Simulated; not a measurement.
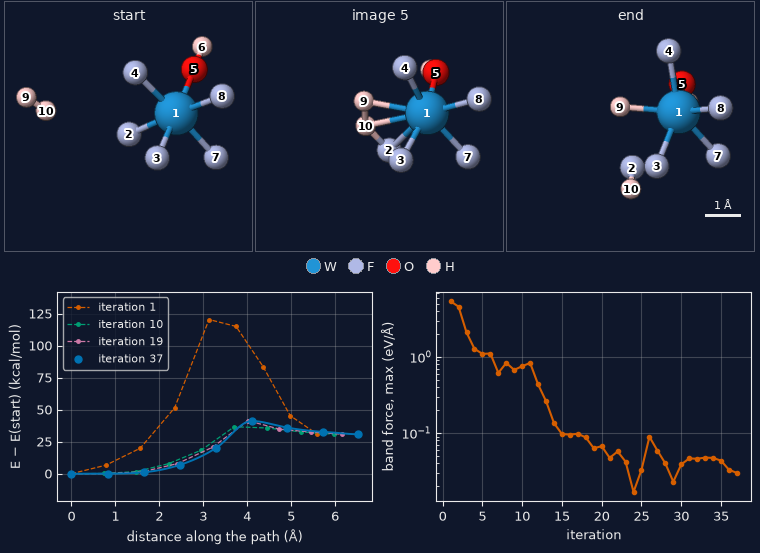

A nudged-elastic-band calculation for WH3OF5, made up at the start of WHOF5 and H₂. Images are numbered from 0 (start) to 8 (end). The plot follows the band through its iterations. The picture is a ball-and-stick view, seen from a free direction.

The calculation used an electronic-structure code, RKS B3LYP-D4/def2-SVP. Settings: 7 movable images; climbing image; force threshold 0.03 eV/Å; iteration limit 60; starting path through a guess of the saddle point.

> How did the profile develop, and is the result final?

The result is final at these settings. The band converged in 37 iterations. The largest component of the band force went from 5.4 to 0.03 eV/Å. The climbing image converged on the top of the path. Its vibrational analysis gives one imaginary mode (694i cm⁻¹), as a transition state must have. The first iteration put the highest image at 120.5 kcal/mol. The highest point, image 5, lies 41.2 kcal/mol above the start and 10.3 kcal/mol above the end; the end is at +30.9 kcal/mol relative to the start.

Limits of the set-up: the start holds two separate molecules, 2.5 Å apart at their closest, whose relative position is a soft coordinate.

Wall times: B3LYP-D4/def2-SVP vibrational analysis, 93 s; B3LYP-D4/def2-SVP path search (10 atoms), 9.5 min. They ran on 4 threads of Arm Neoverse V2. This isn't a like-for-like benchmark. The hosts were shared, so the times are rough. The program was a development build.
